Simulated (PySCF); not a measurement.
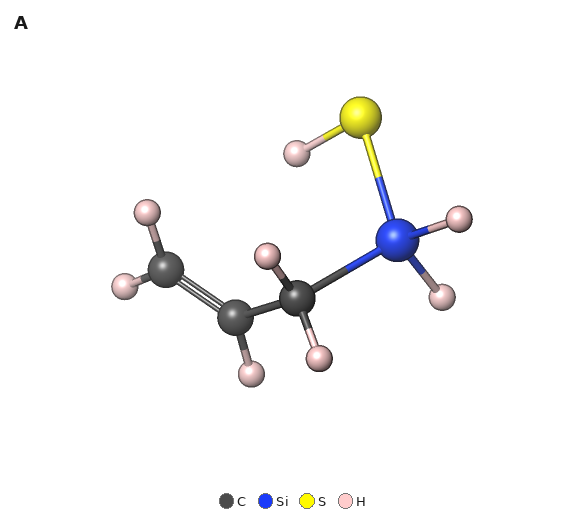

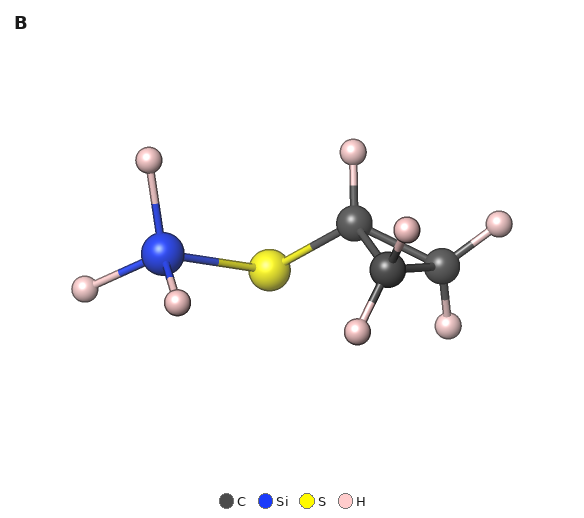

2 stationary structures of one formula. Geometries: PBE0-D3(BJ)/def2-SVP. Electronic energies: PBE0-D3(BJ)/def2-SVP (PySCF 2.14.0), without zero-point energy. No frequency run is at hand to confirm each as a minimum. Each is one conformer, not always the lowest.

Which is lowest in energy, and by how much?

A is lowest; B lies 13.7 kcal/mol above it. A is `C=CC[SiH2]S`, B is `[SiH3]SC1CC1`.

Timing: of two timed runs behind this (PBE0-D3(BJ)/def2-SVP geometry optimisation), the shorter needed 29 s of wall time and the longer 80 s, on one thread of Arm Neoverse N1 or Arm Neoverse V1. Shared hosts.
